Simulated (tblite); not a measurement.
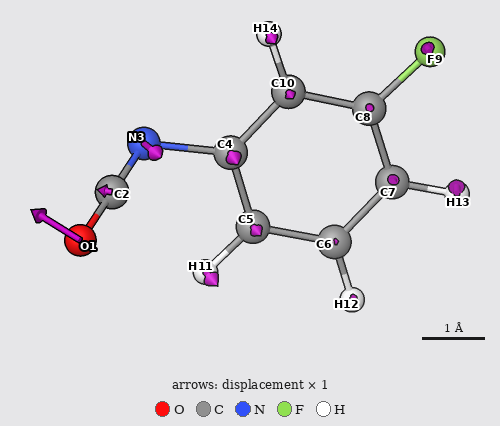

A relaxation of C$_{7}$H$_{4}$FNO. The starting structure is drawn; purple arrows show the displacements, at their true length. The two geometries are superimposed by the best rigid fit.

A ball-and-stick model, seen at a tilt.

Theory: GFN2-xTB geometry optimisation, gas phase in tblite 0.8.0. 

Question: Which element moves most?

Answer: Oxygen: up to 1.14 Å, against 0.68 Å for nitrogen.

Question: What did the optimiser do to the structure, and how much energy did it gain?

Answer: The energy falls by 105.9 kJ/mol in 74 geometry steps. O1 moves most after the best rigid fit: 1.14 Å. By element the largest moves are O 1.14 Å, N 0.68 Å, H 0.45 Å, C 0.39 Å, F 0.30 Å. Among the contacts that change: O1–C2 1.258 → 1.156 Å, N3–C4 1.442 → 1.371 Å, C2–N3 1.262 → 1.192 Å, C8–F9 1.370 → 1.347 Å. Among the angles between lasting bonds that change: C2–N3–C4 118.4° → 146.7°, O1–C2–N3 179.7° → 169.8°, N3–C4–C5 115.7° → 121.8°. Groups turn about N3–C4 by about 65°.

Cost: the GFN2-xTB geometry optimisation behind this (14 atoms in its input) took 0.45 s (wall time) on one thread of Arm Neoverse V1, with a peak memory of 0.18 GiB. The host was shared with other jobs, which can slow a run.
